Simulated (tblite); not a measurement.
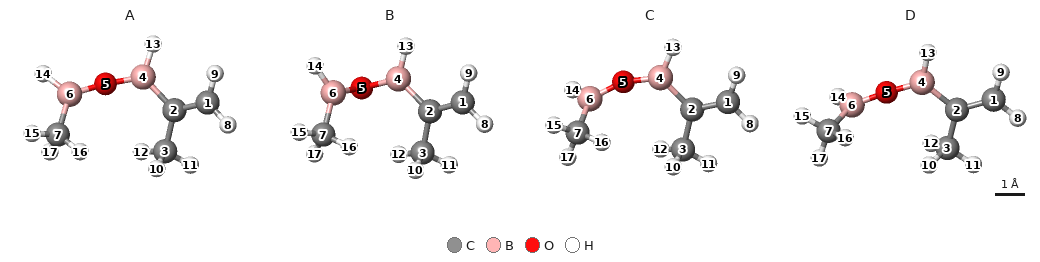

4 geometries from one relaxation of C4H10B2O, in shuffled order. Style: ball-and-stick. Shown face on.

Method: GFN2-xTB geometry optimisation, gas phase in tblite 0.8.0. 

Order the frames from highest to lowest energy.

Answer. B, A, C, D. They are steps 0, 27, 42, 108, at +39.4 kcal/mol, +14.2 kcal/mol, +4.56 kcal/mol relative to the last. The largest move after the best rigid fit is that of H14, 1.98 Å. By element the largest moves are H 1.98 Å, O 1.12 Å, B 0.72 Å, C 0.56 Å. Among the contacts that change: B4–O5 1.469 → 1.303 Å, C3–H11 1.116 → 1.088 Å, C3–H10 1.109 → 1.090 Å, C2–C3 1.515 → 1.504 Å. Bond angles that change, for instance: B4–O5–B6 105.1° → 175.9°, B6–C7–H16 108.9° → 112.8°, H15–C7–H17 109.9° → 106.4°. Groups turn about B6–C7 by about 65°, C2–C3 by about 45°. Over 108 geometry steps the energy falls by 39.4 kcal/mol. Cost: 1 s on 1 thread of Arm Neoverse N1 (shared host).
